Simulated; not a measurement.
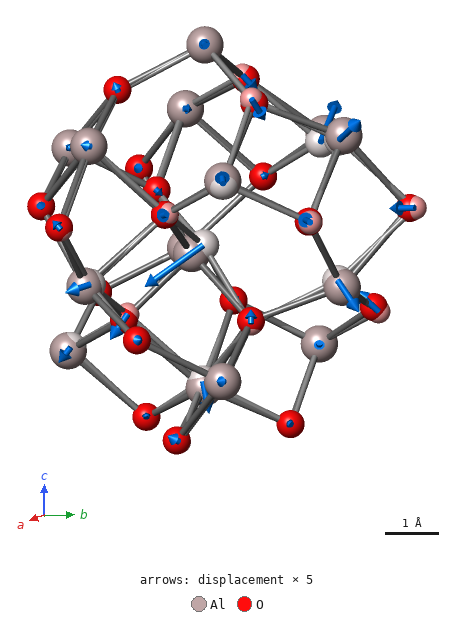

This is a relaxation of a defect cell of composition Al$_{48}$O$_{71}$ (cell charge +2). The starting structure is drawn faded, the final one solid; blue arrows show the displacements, magnified 5 times.

Style: ball-and-stick. Shown: the atoms within 4.2 Å of the atom that moves most (axes of the cell of the calculation (origin shifted)), slightly off an axis.

Method: DFT, PBEsol, PAW, plane waves. (plane-wave cutoff 420 eV; k-point mesh 1 × 1 × 1; mesh shifted by (0.25, 0.25, 0.25); no spin polarisation; atoms relaxed in a fixed cell; force threshold 0.03 eV/Å; at most 80 steps)

Atoms of which element are displaced furthest, and by how much?

Answer. Aluminium: up to 0.27 Å, against 0.14 Å for oxygen.

Describe the change and its energy.

Answer. Over 4 accepted moves (5 points after the start) the energy falls by 4.614 eV per cell of the calculation. Largest force component: 3 eV/Å at the start, 0.022 eV/Å at the end. 1 step only repeated the SCF at the same geometry. The largest move is that of an Al atom, 0.27 Å along [0 −2 −1]. Largest moves by element: Al 0.27 Å, O 0.14 Å. The cell doesn't change. Among the contacts that change: Al–O 1.950 → 1.794 Å, Al–O 1.935 → 2.041 Å, Al–O 1.954 → 2.045 Å, Al–O 1.915 → 1.828 Å. Among the angles between lasting bonds that change: Al–O–Al 95.2° → 110.8°, O–Al–O 90.9° → 101.9°, O–Al–O 167.8° → 158.9°. Cost: 15 s on 1 × NVIDIA H100 80GB HBM3 with 4 threads of AMD EPYC 7R13 Processor, peak memory 1.5 GiB.

Limits of the set-up: the cell is charged, on a uniform background, and energies carry no finite-size correction.
